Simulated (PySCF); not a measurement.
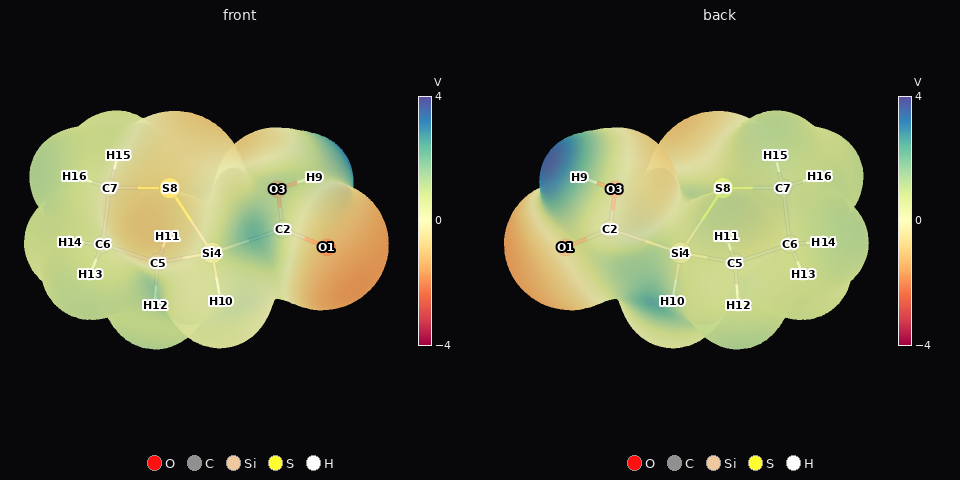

The picture shows: C₄H₈O₂SSi. The molecular electrostatic potential painted on the density surface at 0.004 e/bohr³, seen from the front and from behind; red is negative and blue positive.

Geometry: GFN2-xTB.

Computed with CAM-B3LYP/def2-SVPD, SCF density, gas phase in PySCF 2.14.0.

```yaml
atoms:
  - { symbol: O, position_ang: [3.3311, -1.0172, 0.9936] }
  - { symbol: C, position_ang: [2.4406, -0.4181, 0.4510] }
  - { symbol: O, position_ang: [2.6604, 0.5242, -0.4696] }
  - { symbol: Si, position_ang: [0.5762, -0.6784, 0.7952] }
  - { symbol: C, position_ang: [-0.4748, -0.7233, -0.7896] }
  - { symbol: C, position_ang: [-1.7957, -0.0543, -0.4254] }
  - { symbol: C, position_ang: [-1.5231, 1.2720, 0.2587] }
  - { symbol: S, position_ang: [-0.3511, 1.0513, 1.6563] }
  - { symbol: H, position_ang: [3.6127, 0.6663, -0.6107] }
  - { symbol: H, position_ang: [0.4100, -1.8271, 1.6792] }
  - { symbol: H, position_ang: [0.0107, -0.1660, -1.5931] }
  - { symbol: H, position_ang: [-0.6463, -1.7350, -1.1518] }
  - { symbol: H, position_ang: [-2.3558, -0.6998, 0.2540] }
  - { symbol: H, position_ang: [-2.4095, 0.1207, -1.3125] }
  - { symbol: H, position_ang: [-1.0679, 1.9847, -0.4283] }
  - { symbol: H, position_ang: [-2.4252, 1.7091, 0.6815] }
```

### Where is the surface potential most negative and most positive?

The most negative region (about −1.8 V) lies over O1, the most positive (about +3.6 V) over H9. O1 is a likely acceptor of a hydrogen bond.

The TDDFT CAM-B3LYP/def2-SVPD run behind this (16 atoms in its input) needed 2.1 min on one thread of Arm Neoverse N1, with a peak memory of 1.1 GiB. The host was shared with other jobs, which can slow a run.
